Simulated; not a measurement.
# KCl (001) on ZrN(001): work function and capacitance, part 2 of 5

Aim: how a film of KCl (001) changes the work function of ZrN(001), and how thick it looks to a field.

Plane-wave DFT, LDA, built-in PAW.

So far: Starting point; The bare metal.

## 2. The bare metal (continued)

Running mean over 2.344 and then 3.145 Å of the planar mean; the ramp of the sawtooth is left out. Electron's electrostatic potential energy less the Fermi level against z:

```csv
z (Å),electron's electrostatic potential energy less the Fermi level (eV)
4,3.07
6,2.30
8,-5.46
10,-11.7
12,-12.2
14,-12.5
16,-9.45
18,-0.348
20,2.64
```

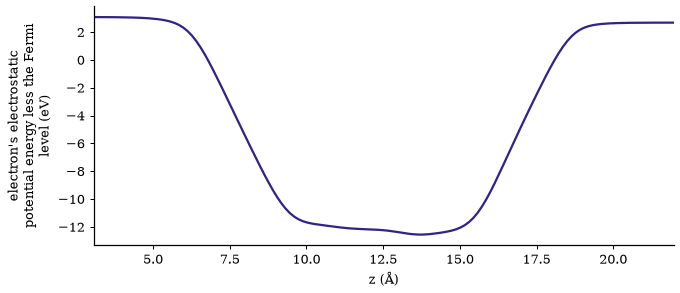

Electron's electrostatic potential energy less the Fermi level, plotted against z.

The relaxation took 5 steps and lowered the energy by 0.35 eV; the largest force on the free atoms ends at 0.0069 eV/Å.

The work function of the upper face is 2.69 eV.

## 3. Film on the metal, relaxed, 18 atoms, units 1

l

System of this step: 1 unit of KCl (001) on ZrN(001). The cell holds 18 atoms: 8 Zr, 8 N, 1 K and 1 Cl. Its edges and angles: a = 4.448 Å, b = 4.448 Å, c = 27.941 Å, α = 90.0°, β = 90.0°, γ = 90.0°. Regions: metal, 16 atoms (8 Zr and 8 N); film, 2 atoms (1 K and 1 Cl). Vacuum lies along c.

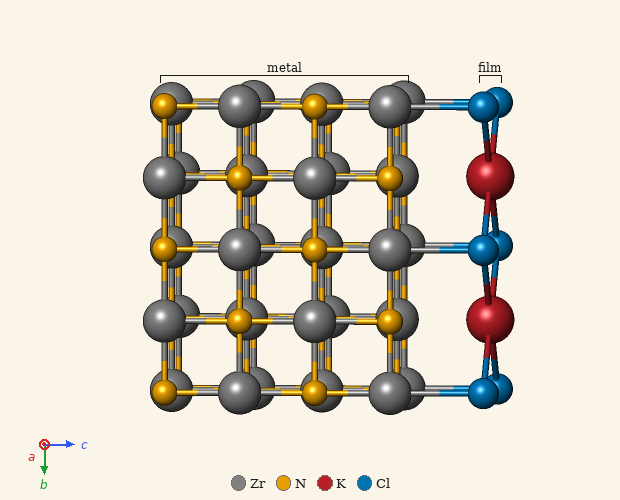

The cell of this step (zirconium grey, nitrogen orange, potassium red, chlorine blue). 1×2×1 cells are drawn. Some periodic images of atoms are drawn too.

The structure is relaxed first, because levels and dipoles at a surface follow the positions of the outer atoms.

input.yaml

```yaml
crystal:
  lattice:
    - [4.44770165, 0.0, 0.0]
    - [0.0, 4.44770165, 0.0]
    - [0.0, 0.0, 27.9414997486]
  atoms:
    - { symbol: Zr, position: [0.0, 0.5, 0.3221015365] }
    - { symbol: Zr, position: [0.5, 0.0, 0.3221015365] }
    - { symbol: "N", position: [0.0, 0.0, 0.3221015365] }
    - { symbol: "N", position: [0.5, 0.5, 0.3221015365] }
    - { symbol: Zr, position: [0.0, 0.0, 0.4060030189] }
    - { symbol: Zr, position: [0.5, 0.5, 0.4060030189] }
    - { symbol: "N", position: [0.0, 0.5, 0.4060030189] }
    - { symbol: "N", position: [0.5, 0.0, 0.4060030189] }
    - { symbol: Zr, position: [0.0, 0.5, 0.4899045013] }
    - { symbol: Zr, position: [0.5, 0.0, 0.4899045013] }
    - { symbol: "N", position: [0.0, 0.0, 0.4899045013] }
    - { symbol: "N", position: [0.5, 0.5, 0.4899045013] }
    - { symbol: Zr, position: [0.0, 0.0, 0.5738059837] }
    - { symbol: Zr, position: [0.5, 0.5, 0.5738059837] }
    - { symbol: "N", position: [0.0, 0.5, 0.5738059837] }
    - { symbol: "N", position: [0.5, 0.0, 0.5738059837] }
    - { symbol: K, position: [0.5, 0.5, 0.6778984635] }
    - { symbol: Cl, position: [0.0, 0.0, 0.6778984635] }
kpoints:
  mp_grid: { grid: [8, 8, 1] }
hamiltonian:
  xc: lda
scf:
  occupations: { method: fermi_dirac, width: 0.1 }
  convergence: { dr2_threshold: 1.0e-09 }
efield:
  axis: 3
  dipole_correction: true
  ramp_position: 0.97
  ramp_width: 0.06
relax:
  f_tol: 0.01
  max_steps: 90
  constraints: [{ sites: [0, 1, 2, 3, 4, 5, 6, 7] }]
output:
  write_potential: true
  write_density: true
  volumetric_format: npy
```

Started as:

```console
dft run input.yaml --threads 4 --pin off --max-ram 12288MiB --backend cpu --events-out ev --progress --plain --runs-dir out
```

Numbers of over 12 decimals in the logs are rounded to 6 here.

The program printed:

```text
[...]
Crystal: 18 atoms, lattice volume = 552.740 Å³
Basis set: ecut = 420 eV, 10885 PW (Γ)
Bands: 94, of which v1, the nominal top of the filled ones, is band 76 counted from 1 (75 counted from 0)
Symmetry: 8 space group operations
[...]
k-points: 15 of 64
[...]
SCF iter   1: F=—  HF=-38181.603795 eV  |F-HF|=—  |Δ(HF+E_count)|=         —  Δρ=6.04e-3  dr2=7.89e-1  ethr=1.77e-3  p=0.083 e·Å  D=2.73e-2 V/Å  ΔV_dip=-0.76 eV  dr2_dipole=3.92e-1  V_vac-E_F(+/−)=2.21/2.98 eV  ⟨swp⟩=10.2  Hψ=7051  notcnv=0  defer=3
[...]
SCF iter  11: F=-38181.544845 eV  HF=-38181.544845 eV  |F-HF|=3.06e-10  |Δ(HF+E_count)|=  2.69e-10  Δρ=9.89e-8  dr2=8.33e-11  ethr=1.00e-12  p=0.128 e·Å  D=4.19e-2 V/Å  ΔV_dip=-1.17 eV  dr2_dipole=4.03e-13  V_vac-E_F(+/−)=1.93/3.10 eV  ⟨swp⟩=8.3  Hψ=8040  notcnv=0
SCF 1 converged in 11 iterations: F = -38181.544845 eV  dr2 = 8.33e-11
[...]
relax step   1: F+E_penalty+E_count = -38181.54484462 eV  Δ(F+E_penalty+E_count) = +0.000e0 eV  max|allowed force component| = 3.287e0 eV/Å  Δτ_max = 0.0000 Å  (11 SCF iters, accepted)
[...]
SCF iter   1: F=—  HF=-38182.015063 eV  |F-HF|=—  |Δ(HF+E_count)|=         —  Δρ=4.78e-3  dr2=6.34e-1  ethr=3.47e-4  p=0.128 e·Å  D=4.19e-2 V/Å  ΔV_dip=-1.17 eV  dr2_dipole=5.59e-2  V_vac-E_F(+/−)=1.99/3.16 eV  ⟨swp⟩=2.4  Hψ=5056  notcnv=0
[...]
eigensolver tolerance schedule calibrated: the retry pair's looser diagonalisation under-reported the residual by θ = 0.17 (0.18/decade); ethr = c·dr2/N_el runs at the constant in force after the calibration composes with the one it found (an armed cap, an earlier calibration), c = 3.2e-2
[...]
SCF iter   2: F=—  HF=-38181.967020 eV  |F-HF|=—  |Δ(HF+E_count)|=   4.80e-2  Δρ=2.56e-3  dr2=5.49e-2  ethr=1.32e-4  p=0.143 e·Å  D=4.68e-2 V/Å  ΔV_dip=-1.31 eV  dr2_dipole=1.43e-3  V_vac-E_F(+/−)=1.80/3.11 eV  ⟨swp⟩=2.9  Hψ=2894  notcnv=0  defer=1
[...]
SCF iter  10: F=-38181.952604 eV  HF=-38181.952604 eV  |F-HF|=2.91e-10  |Δ(HF+E_count)|=  6.04e-10  Δρ=1.50e-7  dr2=5.01e-10  ethr=1.00e-12  p=0.149 e·Å  D=4.88e-2 V/Å  ΔV_dip=-1.36 eV  dr2_dipole=1.15e-11  V_vac-E_F(+/−)=1.73/3.10 eV  ⟨swp⟩=8.7  Hψ=8854  notcnv=0
SCF 2 converged in 10 iterations: F = -38181.952604 eV  dr2 = 5.01e-10
[...]
relax step   2: F+E_penalty+E_count = -38181.95260429 eV  Δ(F+E_penalty+E_count) = -4.078e-1 eV  max|allowed force component| = 3.089e-1 eV/Å  Δτ_max = 0.1949 Å  (10 SCF iters, accepted)
[...]
SCF iter  11: F=-38182.030772 eV  HF=-38182.030772 eV  |F-HF|=5.46e-10  |Δ(HF+E_count)|=  2.62e-10  Δρ=1.53e-7  dr2=5.20e-10  ethr=1.00e-12  p=0.144 e·Å  D=4.73e-2 V/Å  ΔV_dip=-1.32 eV  dr2_dipole=5.26e-11  V_vac-E_F(+/−)=1.73/3.05 eV  ⟨swp⟩=9.0  Hψ=8935  notcnv=0
SCF 3 converged in 11 iterations: F = -38182.030772 eV  dr2 = 5.20e-10
relax step   3: F+E_penalty+E_count = -38182.03077225 eV  Δ(F+E_penalty+E_count) = -7.817e-2 eV  max|allowed force component| = 1.390e-1 eV/Å  Δτ_max = 0.1609 Å  (11 SCF iters, accepted)
[...]
relax step   4: F+E_penalty+E_count = -38182.03539853 eV  Δ(F+E_penalty+E_count) = -4.626e-3 eV  max|allowed force component| = 4.890e-2 eV/Å  Δτ_max = 0.0331 Å  (9 SCF iters, accepted)
[...]
relax step   5: F+E_penalty+E_count = -38182.03760878 eV  Δ(F+E_penalty+E_count) = -2.210e-3 eV  max|allowed force component| = 2.240e-2 eV/Å  Δτ_max = 0.0571 Å  (9 SCF iters, accepted)
SCF iter   1: F=—  HF=-38182.037679 eV  |F-HF|=—  |Δ(HF+E_count)|=         —  Δρ=1.46e-4  dr2=5.15e-4  ethr=1.92e-6  p=0.132 e·Å  D=4.32e-2 V/Å  ΔV_dip=-1.21 eV  dr2_dipole=2.11e-5  V_vac-E_F(+/−)=1.84/3.04 eV  ⟨swp⟩=3.2  Hψ=3308  notcnv=0  defer=1
[...]
SCF iter   7: F=-38182.037759 eV  HF=-38182.037759 eV  |F-HF|=4.80e-10  |Δ(HF+E_count)|=  3.71e-10  Δρ=1.08e-7  dr2=5.20e-10  ethr=1.00e-12  p=0.131 e·Å  D=4.29e-2 V/Å  ΔV_dip=-1.20 eV  dr2_dipole=3.37e-10  V_vac-E_F(+/−)=1.85/3.04 eV  ⟨swp⟩=8.7  Hψ=8939  notcnv=0
SCF 6 converged in 7 iterations: F = -38182.037759 eV  dr2 = 5.20e-10
relax step   6: F+E_penalty+E_count = -38182.03775933 eV  Δ(F+E_penalty+E_count) = -1.505e-4 eV  max|allowed force component| = 9.334e-3 eV/Å  Δτ_max = 0.0128 Å  (7 SCF iters, accepted)
NSCF: frozen V_eff on 15 k-points
the search or the solves at the SCF's close seem to have found levels that the self-consistency loop had missed (the run counts 1). By its estimate they hold under 1e-12 electrons; where the run keeps them, the occupations were computed again with them
[...]
SCF converged after 7 iterations
Free energy (F): -38182.037759 eV
[...]
Internal energy: -38181.784890 eV  (E = F + TS)
E sigma→0 (E₀):  -38181.911325 eV
Entropy (-TS):   -0.252870 eV (-14.048 meV/atom)
Fermi energy:    5.361814 eV
Dipole field:    D = 0.042905 V/Å  (p = 0.131059 e·Å, saw-weighted, corrected)
Work function:   Φ+ = 1.8455 eV   Φ− = 3.0445 eV
[...]
--- Forces (eV/Å), atoms counted from 1 ---
  atom   1  Zr     0.00000000     0.00000000     1.70362628
  atom   2  Zr     0.00000000     0.00000000     1.70362628
  atom   3  N     -0.00000000     0.00000000    -0.49537692
  atom   4  N     -0.00000000     0.00000000    -0.39027046
  atom   5  Zr    -0.00000000     0.00000000    -0.35027580
  atom   6  Zr    -0.00000000     0.00000000    -0.34052330
  atom   7  N      0.00000000     0.00000000    -0.91855377
  atom   8  N      0.00000000     0.00000000    -0.91855377
  atom   9  Zr     0.00000000     0.00000000     0.00568411
  atom  10  Zr     0.00000000     0.00000000     0.00568411
  atom  11  N     -0.00000000     0.00000000    -0.00190406
  atom  12  N      0.00000000     0.00000000     0.00160017
  atom  13  Zr    -0.00000000     0.00000000    -0.00933358
  atom  14  Zr     0.00000000     0.00000000     0.00175825
  atom  15  N      0.00000000     0.00000000     0.00094760
  atom  16  N      0.00000000     0.00000000     0.00094760
  atom  17  K      0.00000000     0.00000000     0.00101334
  atom  18  Cl     0.00000000     0.00000000    -0.00099308
  max |Σ_I F_I| component: 8.97e-4 eV/Å
--- Band table (eV; the first three rows and the last of 15) ---
  k-point 0: bands = [... 72 lower, 2.9150, 2.9150, 3.0533, 3.0533, 3.5779, 4.4112, 4.6330, 4.6330, ... 14 higher]
  k-point 1: bands = [... 72 lower, 2.9140, 3.0607, 3.2777, 3.5269, 4.1961, 4.6821, 4.8603, 4.8625, ... 14 higher]
  k-point 2: bands = [... 72 lower, 3.0458, 4.0679, 4.2281, 4.5986, 4.8184, 4.9737, 5.2817, 5.4232, ... 14 higher]
  k-point 14: bands = [... 72 lower, 5.9917, 6.6293, 6.6293, 7.3963, 7.6069, 7.6069, 7.6573, 7.6732, ... 14 higher]
--- Relaxed structure (6 steps of the walk, 6 accepted, 0 SCFs on fresh bases) ---
  F+E_penalty+E_count = -38182.03775933 eV   max|allowed force component| = 9.334e-3 eV/Å
  atoms:
    - { symbol: Zr, position: [0.0, 0.500000, 0.3221015365] }
    - { symbol: Zr, position: [0.500000, 0.0, 0.3221015365] }
    - { symbol: N, position: [0.0, 0.0, 0.3221015365] }
    - { symbol: N, position: [0.500000, 0.500000, 0.3221015365] }
    - { symbol: Zr, position: [0.0, 0.0, 0.4060030189] }
    - { symbol: Zr, position: [0.500000, 0.500000, 0.4060030189] }
    - { symbol: N, position: [0.0, 0.500000, 0.4060030189] }
    - { symbol: N, position: [0.500000, 0.0, 0.4060030189] }
    - { symbol: Zr, position: [0, 0.500000, 0.487701] }
    - { symbol: Zr, position: [0.500000, 0.0, 0.487701] }
    - { symbol: N, position: [0, 0.0, 0.488696] }
    - { symbol: N, position: [0.500000, 0.500000, 0.487116] }
    - { symbol: Zr, position: [0, 0.0, 0.569314] }
    - { symbol: Zr, position: [0.500000, 0.500000, 0.564011] }
    - { symbol: N, position: [0, 0.500000, 0.570428] }
    - { symbol: N, position: [0.500000, 0.0, 0.570428] }
    - { symbol: K, position: [0.500000, 0.500000, 0.681447] }
    - { symbol: Cl, position: [0, 0.0, 0.670268] }
```

It took 2.1 min on 4 threads of Arm Neoverse V2, shared host; peak memory 1.6 GiB.

The steps of the relaxation:

```csv
step,energy less that of the first step (eV),largest force component (eV/Å)
1,0.0000,3.2872
2,-0.4078,0.3089
3,-0.4859,0.1390
4,-0.4906,0.0489
5,-0.4928,0.0224
6,-0.4929,0.0093
```

The run keeps the 8 symmetry operations that it works with, so distortions that break them were not tested.

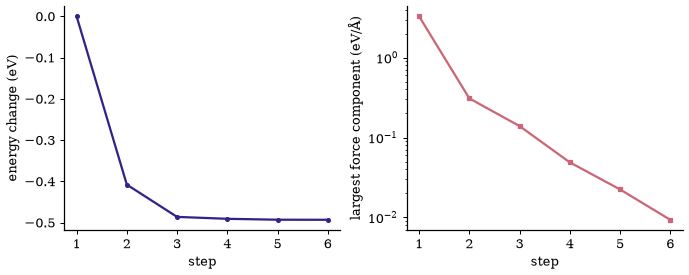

Energy and largest force along the relaxation.

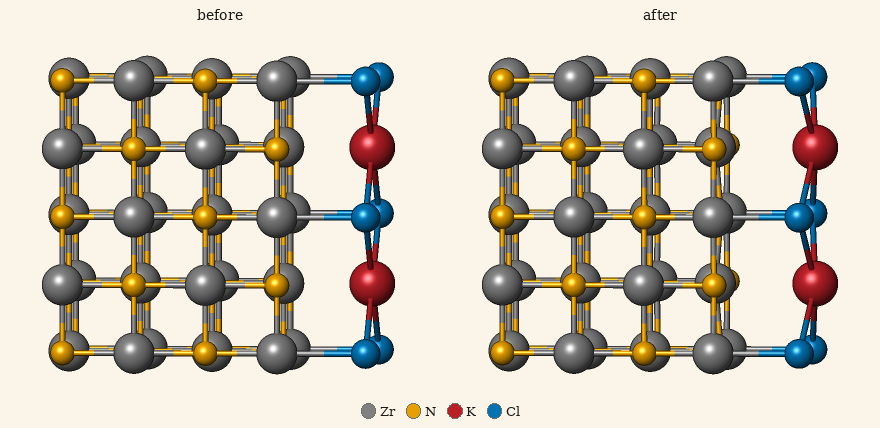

The structure before and after the relaxation, drawn at the same scale.

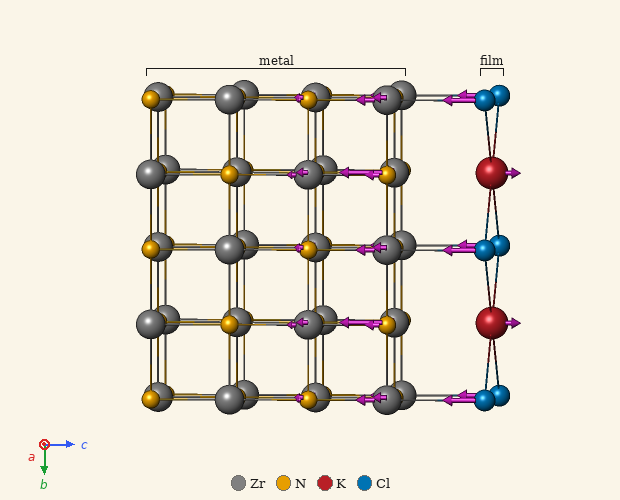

Displacements in the relaxation, exaggerated; the longest in the cell stands for 0.27 Å. 1×2×1 cells are drawn. Some periodic images of atoms are drawn too.

The atoms that moved most (Å):

```csv
atom,dx,dy,dz,length
Zr14,0.000,0.000,-0.274,0.274
Cl18,0.000,0.000,-0.213,0.213
Zr13,0.000,0.000,-0.126,0.126
K17,0.000,0.000,0.099,0.099
N15,0.000,0.000,-0.094,0.094
N16,0.000,0.000,-0.094,0.094
N12,0.000,0.000,-0.078,0.078
Zr9,0.000,0.000,-0.062,0.062
```

The relaxed structure:

```xyz
18
Lattice="4.4477 0.0000 0.0000 0.0000 4.4477 0.0000 0.0000 0.0000 27.9415" Properties=species:S:1:pos:R:3
Zr    0.0000    2.2239    9.0000
Zr    2.2239    0.0000    9.0000
N     0.0000    0.0000    9.0000
N     2.2239    2.2239    9.0000
Zr    0.0000    0.0000   11.3443
Zr    2.2239    2.2239   11.3443
N     0.0000    2.2239   11.3443
N     2.2239    0.0000   11.3443
Zr    0.0000    2.2239   13.6271
Zr    2.2239    0.0000   13.6271
N     0.0000    0.0000   13.6549
N     2.2239    2.2239   13.6108
Zr    0.0000    0.0000   15.9075
Zr    2.2239    2.2239   15.7593
N     0.0000    2.2239   15.9386
N     2.2239    0.0000   15.9386
K     2.2239    2.2239   19.0407
Cl    0.0000    0.0000   18.7283
```

Numbers from this step:

```yaml
energy_at_zero_smearing: -38181.9113 eV
upper_work_function: 1.846 eV
lower_work_function: 3.045 eV
dipole_along_the_normal: 0.1311 e·Å
step_between_the_vacuum_levels: -1.199 eV
```

Running mean over 2.344 and then 3.145 Å of the planar mean; the ramp of the sawtooth is left out. Electron's electrostatic potential energy less the Fermi level against z:

```csv
z (Å),electron's electrostatic potential energy less the Fermi level (eV)
4,3.02
6,2.26
8,-5.48
10,-11.7
12,-12.2
14,-12.5
16,-9.79
18,-4.54
20,-1.71
22,1.48
24,1.82
```

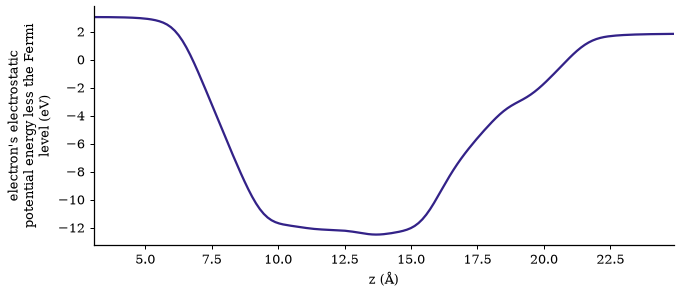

Electron's electrostatic potential energy less the Fermi level, plotted against z.

The relaxation took 6 steps and lowered the energy by 0.49 eV; the largest force on the free atoms ends at 0.0093 eV/Å.

The work function is now 1.85 eV, -0.84 eV from the bare metal.

## 4. Atoms held, 18 atoms, units 1, field 0.1 V/Å

v

A sawtooth potential applies the field, turning back in the middle of the vacuum. With the dipole correction the typed value is the field outside the slab. The induced dipole is small, so the SCF threshold is tight.

input.yaml

```yaml
crystal:
  lattice:
    - [4.44770165, 0.0, 0.0]
    - [0.0, 4.44770165, 0.0]
    - [0.0, 0.0, 27.9414997486]
  atoms:
    - { symbol: Zr, position: [0.0, 0.5, 0.3221015365] }
    - { symbol: Zr, position: [0.5, 0.0, 0.3221015365] }
    - { symbol: "N", position: [0.0, 0.0, 0.3221015365] }
    - { symbol: "N", position: [0.5, 0.5, 0.3221015365] }
    - { symbol: Zr, position: [0.0, 0.0, 0.4060030189] }
    - { symbol: Zr, position: [0.5, 0.5, 0.4060030189] }
    - { symbol: "N", position: [0.0, 0.5, 0.4060030189] }
    - { symbol: "N", position: [0.5, 0.0, 0.4060030189] }
    - { symbol: Zr, position: [0.0, 0.5, 0.4877008615] }
    - { symbol: Zr, position: [0.5, 0.0, 0.4877008615] }
    - { symbol: "N", position: [0.0, 0.0, 0.4886959595] }
    - { symbol: "N", position: [0.5, 0.5, 0.4871161927] }
    - { symbol: Zr, position: [0.0, 0.0, 0.5693141692] }
    - { symbol: Zr, position: [0.5, 0.5, 0.5640105428] }
    - { symbol: "N", position: [0.0, 0.5, 0.5704278423] }
    - { symbol: "N", position: [0.5, 0.0, 0.5704278423] }
    - { symbol: K, position: [0.5, 0.5, 0.6814470705] }
    - { symbol: Cl, position: [0.0, 0.0, 0.6702678713] }
kpoints:
  mp_grid: { grid: [8, 8, 1] }
hamiltonian:
  xc: lda
scf:
  occupations: { method: fermi_dirac, width: 0.1 }
  convergence: { dr2_threshold: 1.0e-10 }
efield:
  axis: 3
  dipole_correction: true
  ramp_position: 0.97
  ramp_width: 0.06
  amplitude: 0.1
output:
  write_potential: true
  write_density: true
  volumetric_format: npy
```

The program printed:

```text
[...]
Crystal: 18 atoms, lattice volume = 552.740 Å³
Basis set: ecut = 420 eV, 10885 PW (Γ)
Bands: 94, of which v1, the nominal top of the filled ones, is band 76 counted from 1 (75 counted from 0)
Symmetry: 8 space group operations
[...]
k-points: 15 of 64
[...]
SCF iter   1: F=—  HF=-38204.268293 eV  |F-HF|=—  |Δ(HF+E_count)|=         —  Δρ=9.50e-2  dr2=9.41e1  ethr=3.10e-3  p=0.146 e·Å  D=4.79e-2 V/Å  ΔV_dip=-1.34 eV  dr2_dipole=6.07e-1  V_vac-E_F(+/−)=9.01/7.78 eV  ⟨swp⟩=7.5  Hψ=6504  notcnv=0  defer=16
[...]
SCF iter  27: F=-38182.059856 eV  HF=-38182.059856 eV  |F-HF|=2.18e-11  |Δ(HF+E_count)|=  1.02e-10  Δρ=1.93e-8  dr2=1.11e-11  ethr=1.00e-12  p=0.310 e·Å  D=1.02e-1 V/Å  ΔV_dip=-2.84 eV  dr2_dipole=7.79e-12  V_vac-E_F(+/−)=2.25/2.52 eV  ⟨swp⟩=16.7  Hψ=6146  notcnv=0
SCF 1 converged in 27 iterations: F = -38182.059856 eV  dr2 = 1.11e-11
[...]
SCF converged after 27 iterations
Free energy (F): -38182.059856 eV
[...]
Internal energy: -38181.807733 eV  (E = F + TS)
E sigma→0 (E₀):  -38181.933795 eV
Entropy (-TS):   -0.252123 eV (-14.007 meV/atom)
Fermi energy:    5.377738 eV
Dipole field:    D = 0.101612 V/Å  (p = 0.310387 e·Å, saw-weighted, corrected)
Work function:   not extracted (applied field tilts the vacuum); planar V_es + V_field profile in the machine report
[...]
--- Band table (eV; the first three rows and the last of 15) ---
  k-point 0: bands = [... 72 lower, 2.9338, 2.9338, 3.0690, 3.0690, 3.5953, 4.4276, 4.6504, 4.6504, ... 14 higher]
  k-point 1: bands = [... 72 lower, 2.9311, 3.0772, 3.2944, 3.5438, 4.2135, 4.6995, 4.8766, 4.8798, ... 14 higher]
  k-point 2: bands = [... 72 lower, 3.0629, 4.0843, 4.2447, 4.6157, 4.8359, 4.9904, 5.2989, 5.4272, ... 14 higher]
  k-point 14: bands = [... 72 lower, 6.0008, 6.6421, 6.6421, 7.4120, 7.6225, 7.6225, 7.6761, 7.6921, ... 14 higher]
```

The job ended after 83 s (4 threads; peak memory 1.8 GiB).

In the SCF lines HF is the Harris–Foulkes energy and dr2 the Hartree energy of the density residual, in eV; the loop may stop once dr2 is under the threshold and the program's other checks hold. Hψ counts applications of the Hamiltonian.

Numbers from this step:

| Property | Result |
| --- | --- |
| energy at zero smearing | -38181.9338 eV |
| dipole along the normal | 0.3104 e·Å |

The dipole is 0.310 e·Å.

[end of part 2 of 5]

[Logs are printed without paths, hosts, clocks, repeated set-up lines and the standing remarks that a program may print on its own settings, such as how far it seeks lower states.]

[Hosts, paths, dates, database ids (printed as entryN), source tags and the programs' standing remarks are cut or masked in the printed files.]

[Maps of the electrostatic potential energy from the program leave out the sawtooth potential of an applied field or a dipole correction, so their vacuum need not be flat; planar profiles and work functions include it.]
